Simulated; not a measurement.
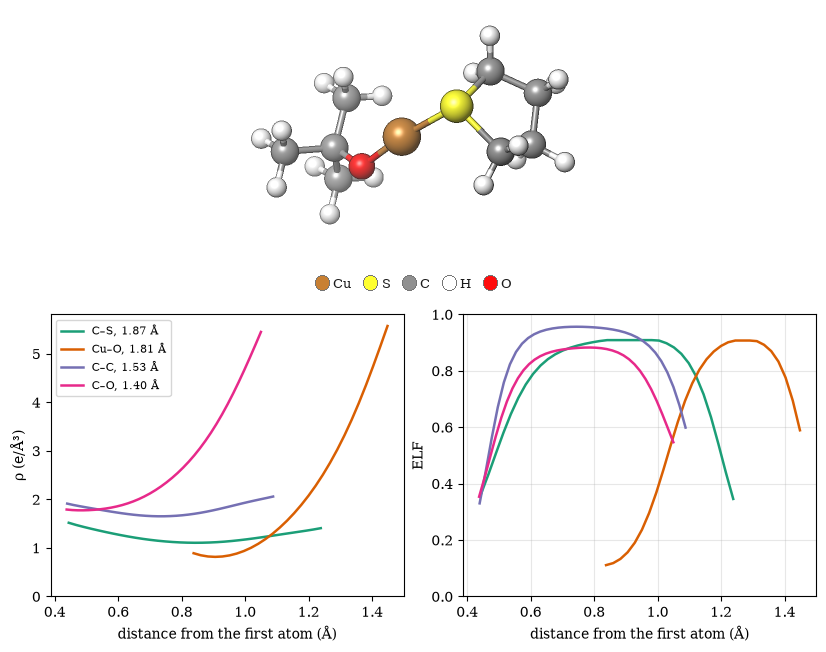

The picture shows: C$_{8}$H$_{17}$CuOS (charge +1, doublet). Total electron density and electron localisation function along straight lines between neighbouring atoms. The curves leave out the atomic cores. The structure is drawn too.

Geometry: PBE-D4/def2-SVP.

Method: UKS PBE0-D4/def2-TZVP.

Input file:

```
crystal:
  periodic: [false, false, false]
  atoms:
    - {symbol: Cu, position_ang: [0.316092, -0.921266, 0.461011]}
    - {symbol: S, position_ang: [0.403356, -0.235500, 2.555972]}
    - {symbol: C, position_ang: [-0.519497, 1.399646, 2.561845]}
    - {symbol: C, position_ang: [0.523212, 2.444812, 2.969685]}
    - {symbol: C, position_ang: [1.864017, 2.033191, 2.349702]}
    - {symbol: C, position_ang: [2.082482, 0.568087, 2.718871]}
    - {symbol: H, position_ang: [-1.357188, 1.292386, 3.276591]}
    - {symbol: H, position_ang: [-0.927359, 1.569918, 1.547787]}
    - {symbol: H, position_ang: [0.197611, 3.451565, 2.638185]}
    - {symbol: H, position_ang: [0.611338, 2.476636, 4.075704]}
    - {symbol: H, position_ang: [1.835593, 2.148657, 1.244728]}
    - {symbol: H, position_ang: [2.704391, 2.651947, 2.725413]}
    - {symbol: H, position_ang: [2.803262, 0.023595, 2.080804]}
    - {symbol: H, position_ang: [2.370972, 0.434031, 3.780356]}
    - {symbol: O, position_ang: [0.397995, -1.341463, -1.297895]}
    - {symbol: C, position_ang: [-0.654978, -1.333866, -2.219126]}
    - {symbol: C, position_ang: [-1.922059, -0.696139, -1.641944]}
    - {symbol: C, position_ang: [-0.151249, -0.614556, -3.492229]}
    - {symbol: C, position_ang: [-0.885170, -2.849978, -2.547304]}
    - {symbol: H, position_ang: [-2.760187, -0.718934, -2.366060]}
    - {symbol: H, position_ang: [-2.252367, -1.238338, -0.730441]}
    - {symbol: H, position_ang: [-1.731297, 0.367133, -1.385150]}
    - {symbol: H, position_ang: [0.059351, 0.448801, -3.264931]}
    - {symbol: H, position_ang: [-0.931341, -0.665638, -4.276777]}
    - {symbol: H, position_ang: [0.773814, -1.088210, -3.870874]}
    - {symbol: H, position_ang: [-1.209589, -3.392053, -1.638636]}
    - {symbol: H, position_ang: [0.041153, -3.307778, -2.939946]}
    - {symbol: H, position_ang: [-1.682366, -2.906692, -3.315361]}
basis:
  gaussian: {orbitals: def2-TZVP, fitting: {mean_field: def2-universal-jkfit}, initial_orbitals: start.molden}
total_charge: 1
magnetization: {spin_polarized: true, initial_magnetization: 1}
hamiltonian: {xc: pbe0, dispersion: d4}
scf: {omitted_lower_state_checks: [starts]}
output: {orbitals: {seedname: orbitals}}
```

Launched as:

```sh
dft run in.yaml --threads 2 --pin off --events-out ev --progress --plain --max-ram 22528MiB --backend cuda --devices 0, --max-vram 18GiB
```

**What can be read from the curves?**

C–S (1.87 Å): the density is about 1.1 e/Å³ at the midpoint; the ELF peaks at about 0.90 between the atoms: a covalent bond.
Cu–O (1.81 Å): ρ is about 0.82 e/Å³ halfway; the ELF peaks at about 0.90 in the valence shell of O, 0.6 Å from its nucleus, and is about 0.15 at the midpoint.
C–C (1.53 Å): the density is about 1.7 e/Å³ at the midpoint; the ELF peaks at about 0.95 between the atoms: localised, covalent bonding.
C–O (1.40 Å): the density is about 2.1 e/Å³ at the midpoint, with its minimum of 1.8 e/Å³ about 0.5 Å from C; the ELF peaks at about 0.90 between the atoms (a polar covalent bond).

The PBE0-D4/def2-TZVP single point behind this (28 atoms in its input) took 4.9 s on one NVIDIA H100 GPU, with 2 threads of AMD EPYC 7R13. The host and GPU were shared, so the time is rough. The program was a development build.
